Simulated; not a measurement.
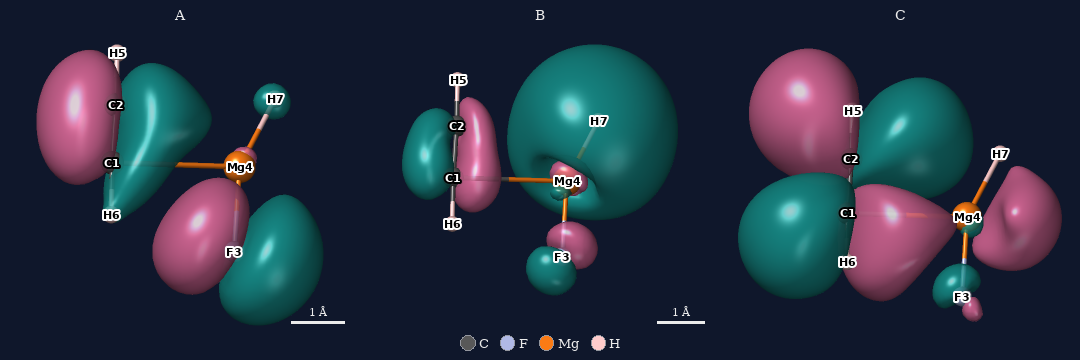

C₂H₃FMg. Three frontier orbitals at ±0.06 Å⁻³ᐟ² (teal and pink are the two phases), in no order.

Geometry: B3LYP-D3(BJ)/def2-SVP.

Level of theory: isolated molecule in a Gaussian basis; Kohn-Sham density functional theory, functional PBE0.

Input file:

```
crystal:
  periodic: [false, false, false]
  atoms:
    - symbol: C
      position_ang: [1.517755, 0.501438, -1.082899]
    - symbol: C
      position_ang: [1.449887, -0.703909, -1.208587]
    - symbol: F
      position_ang: [0.079517, 1.620893, 1.159554]
    - symbol: Mg
      position_ang: [-0.019065, -0.147215, 0.967592]
    - symbol: H
      position_ang: [1.416193, -1.769770, -1.356870]
    - symbol: H
      position_ang: [1.551464, 1.568636, -0.934185]
    - symbol: H
      position_ang: [-0.478210, -1.738394, 1.317336]
basis:
  gaussian: {orbitals: def2-TZVPD}
hamiltonian: {xc: pbe0}
output: {forces: true, orbitals: {seedname: orbitals}}
```

Command:

```sh
dft run input.yaml --threads 1 --pin off --max-ram 2610MiB --events-out events.jsonl --progress --plain --runs-dir runs
```

Order the three orbitals by energy and name them.

A is the HOMO−1 (−9.35 eV). It lies mainly on F3 (about 75 %), C2 (about 10 %) and C1 (about 5 %); it is symmetric in the molecular plane (an in-plane orbital: σ, lone-pair or in-plane π type); largely a lone pair of F3. B is the HOMO (−7.58 eV). By Hirshfeld shares it lies mainly on H7 (about 60 %) and Mg4 (about 35 %); it is symmetric in the molecular plane (an in-plane orbital: σ, lone-pair or in-plane π type). C is the LUMO (−0.70 eV). By Hirshfeld shares it lies mainly on C1 (about 35 %), C2 (about 30 %), Mg4 (about 15 %), H5 (about 10 %) and H6 (about 5 %); it is symmetric in the molecular plane (an in-plane orbital: σ, lone-pair or in-plane π type).

What is the HOMO–LUMO gap?

6.88 eV between the orbital energies.

Time and hardware: the run behind this (7 atoms in its input) took 16 s (wall time) on one thread of AMD EPYC (Zen 3). The host was shared, so the time is rough. The program was a development build.
